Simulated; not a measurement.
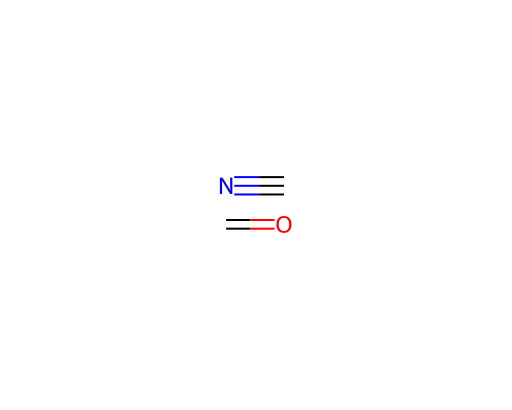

Structural formula above. The computed structure is the end point of a PBE0-D4/def2-TZVP optimisation.

What does the molecule look like in three dimensions?

Formula C₂H₃NO. SMILES: `C#N.C=O`. Judged by distances it falls into 2 fragments: CH2O, CHN. It has no ring. Among its groups: aldehyde, nitrile. The point group is Cs. All atoms lie on one plane. Coordination: 1 C trigonal planar; 1 C linear.

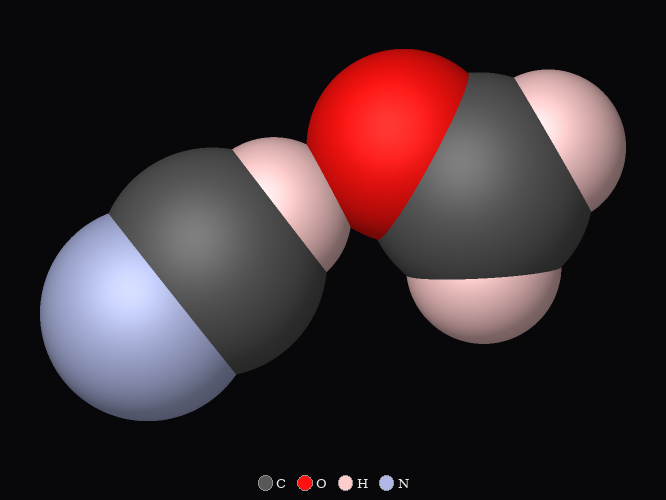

Time and hardware: the PBE0-D4/def2-TZVP relaxation behind this (7 atoms in its input) took 3.8 min of wall time on 2 threads (processor not recorded). The program was a development build.
